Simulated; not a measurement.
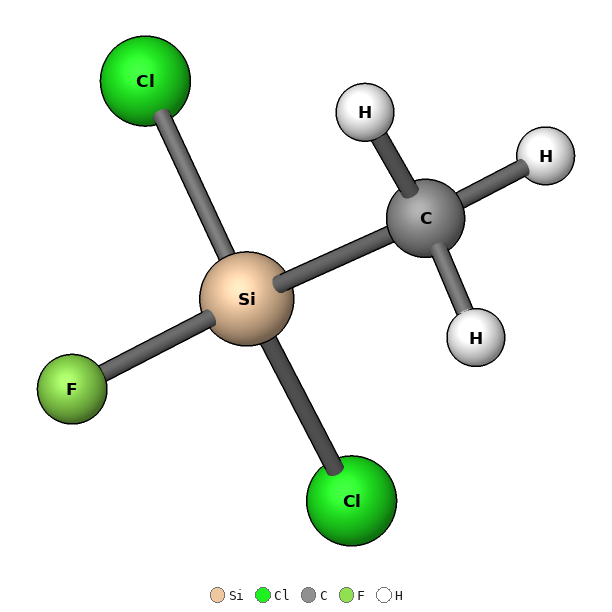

Harmonic vibrations computed with RKS PBE0-D4/def2-TZVP at a stationary point of the same level.

**How many imaginary frequencies does it have?**

A minimum: no imaginary frequency, and the lowest mode lies at 155 cm⁻¹.

**List the wavenumbers.**

18 modes: 155, 165, 176, 229, 267, 287, 490, 594, 754, 802, 813, 934, 1287, 1440, 1442, 3061, 3151, 3156 cm⁻¹.

The PBE0-D4/def2-TZVP vibrational analysis behind this (8 atoms in its input) took 77 s (wall time) on one NVIDIA H100 GPU, with 4 threads of AMD EPYC 7R13. The host and GPU were shared, and the program was a development build.
